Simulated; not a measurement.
```sh
dft run in.yaml --threads 2 --pin off --events-out ev --progress --plain --max-ram 4352MiB
```

```yaml
crystal:
  periodic: [false, false, false]
  atoms:
    - {symbol: N, position_ang: [-0.765460, 0.868419, -1.048302]}
    - {symbol: Si, position_ang: [0.421486, -0.669114, -0.526990]}
    - {symbol: Mg, position_ang: [0.580506, -0.342993, 2.103448]}
    - {symbol: H, position_ang: [-1.083924, 0.689882, -2.000666]}
    - {symbol: H, position_ang: [-0.264403, 1.753472, -1.070730]}
    - {symbol: H, position_ang: [-1.598357, 0.989366, -0.478791]}
    - {symbol: H, position_ang: [1.878934, -1.461173, 4.157749]}
    - {symbol: H, position_ang: [-0.823111, -1.505107, -0.253534]}
    - {symbol: H, position_ang: [2.032293, -0.740552, 4.309544]}
basis:
  gaussian: {orbitals: def2-TZVPP}
total_charge: 1
hamiltonian: {xc: r2scan, dispersion: d4}
```

What structure does this define?

The species is H₆MgNSi⁺. Judged by distances it falls into 2 fragments: H4MgNSi, H2. This geometry has C1 symmetry. Coordination: 1 N tetrahedral; 1 Si trigonal pyramidal.

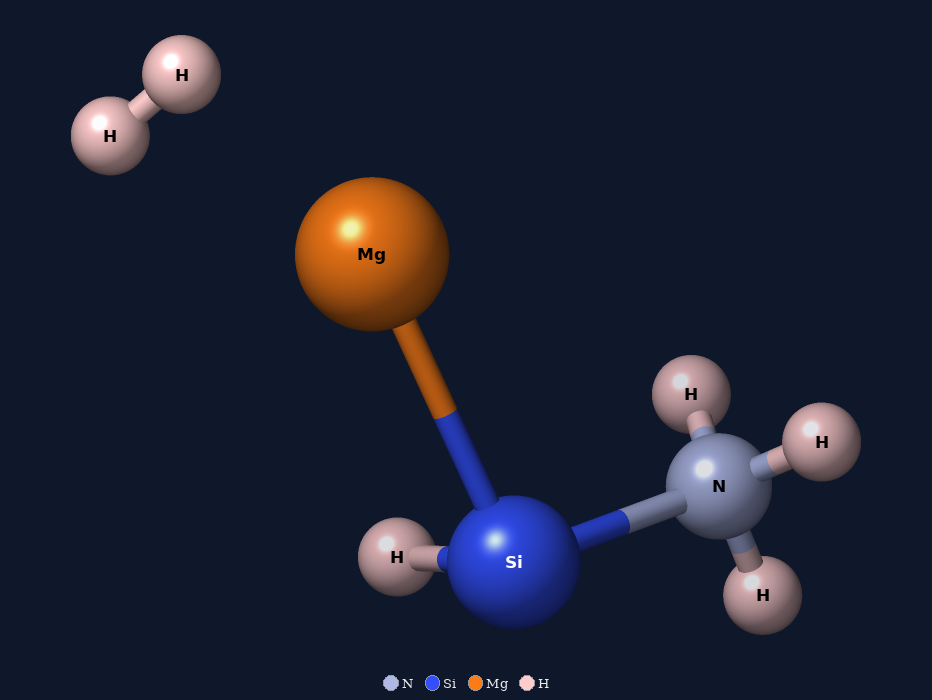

The r2SCAN-D4/def2-TZVPP run behind this (9 atoms in its input) took 4 s of wall time on 2 threads of Arm Neoverse V2. The host was shared, so the time is rough. The program was a development build.
